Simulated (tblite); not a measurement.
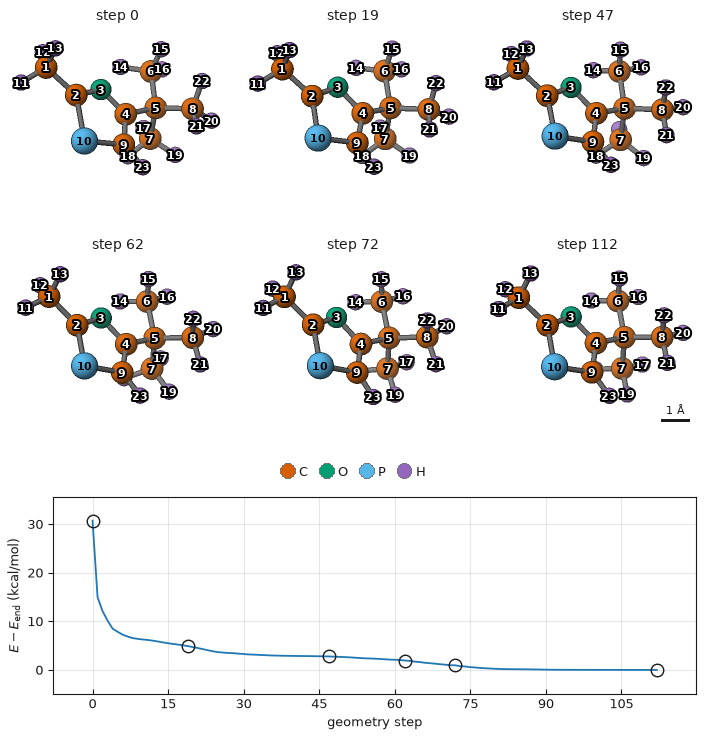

Frames of a relaxation of C₈H₁₃OP, marked on the history of the run. A ball-and-stick model, seen at a tilt.

These are results of GFN2-xTB geometry optimisation, gas phase (tblite), not measurements. 

Q: What happens along the run?

A: The atom that moves furthest after the best rigid fit is H17 (1.11 Å). Largest moves by element: H 1.11 Å, C 0.15 Å, P 0.13 Å, O 0.07 Å. Among the contacts that change: C2–P10 1.880 → 1.716 Å, C2–O3 1.261 → 1.344 Å, C9–P10 1.824 → 1.765 Å, C5–C8 1.482 → 1.534 Å. Bond angles that change, for instance: C2–O3–C4 119.6° → 112.3°, C5–C8–H21 117.7° → 110.6°, O3–C2–P10 108.0° → 114.9°. Among other motions, torsion angles change about C5–C7 by about 60°, C5–C8 by about 30°, C1–C2 by about 25°. The energy falls by 30.7 kcal/mol in 112 geometry steps. Cost: 1.1 s on 1 thread of Arm Neoverse V1, on a shared host. From step 0 to 19: H14 moves most (0.30 Å), energy −25.8 kcal/mol. From step 19 to 47: H22 moves most (0.38 Å), energy −2.12 kcal/mol. From step 47 to 62: H17 moves most (0.42 Å), energy −0.83 kcal/mol. From step 62 to 72: H17 moves most (0.46 Å), energy −0.98 kcal/mol. From step 72 to 112: H21 moves most (0.27 Å), energy −0.96 kcal/mol.
